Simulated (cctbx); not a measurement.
# Structure factors of KMnF₃: free atoms against the crystal

KMnF₃ in the cubic space group Pm3̄m; a = 4.243 Å. Static structure factors of the conventional cell, from a PBE density from GPAW (a 550 eV cutoff and 5 × 5 × 5 k-points), are set against those of free spherical atoms at the same places. The cell and the atoms were relaxed with PBE first. The run is spin-polarised and started ferromagnetic.

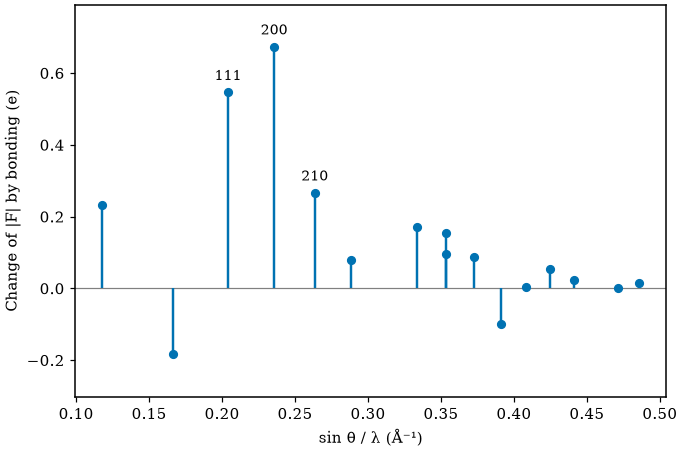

Among the reflections shown the largest change is on 200: |F| goes from 48.57 to 49.24 e, a change of +1.4 %. Past 0.33 Å⁻¹ no reflection shown changes by more than 0.18 e. The outer electrons, which bonding moves, are spread out in space, so they scatter to low angles; the compact cores rule the rest.

| reflection | d (Å) | free atoms (e) | crystal (e) | change (e) |
| --- | --- | --- | --- | --- |
| 100 | 4.243 | 13.77 | 14.00 | 0.232 |
| 110 | 3.000 | 27.63 | 27.44 | −0.184 |
| 111 | 2.450 | 14.59 | 15.14 | 0.546 |
| 200 | 2.122 | 48.57 | 49.24 | 0.673 |
| 210 | 1.898 | 10.53 | 10.79 | 0.266 |
| 211 | 1.732 | 22.14 | 22.22 | 0.079 |
| 220 | 1.500 | 38.71 | 38.88 | 0.171 |
| 221 | 1.414 | 8.66 | 8.75 | 0.095 |

Whether KMnF₃ takes this structure at room conditions isn't tested here.

Values given without a source come from calculations.

Wall times in the study that this comes from, which may hold more runs than are used here (KMnF3), on shared hosts:

| program | run | level | atoms | k-mesh | cutoff | hardware | wall time |
| --- | --- | --- | --- | --- | --- | --- | --- |
| GPAW | SCF and density | PBE, spin-polarised | 5 | 5×5×5 | 550 eV | 4 MPI ranks of Intel Xeon Platinum 8488C (Sapphire Rapids) | 13 s |
| cctbx | structure factors | – | – | – | – | 1 thread of Intel Xeon Platinum 8488C (Sapphire Rapids) | 0.37 s |

Each time is that of one step. Some steps read the files of earlier runs, which need not all be listed here.
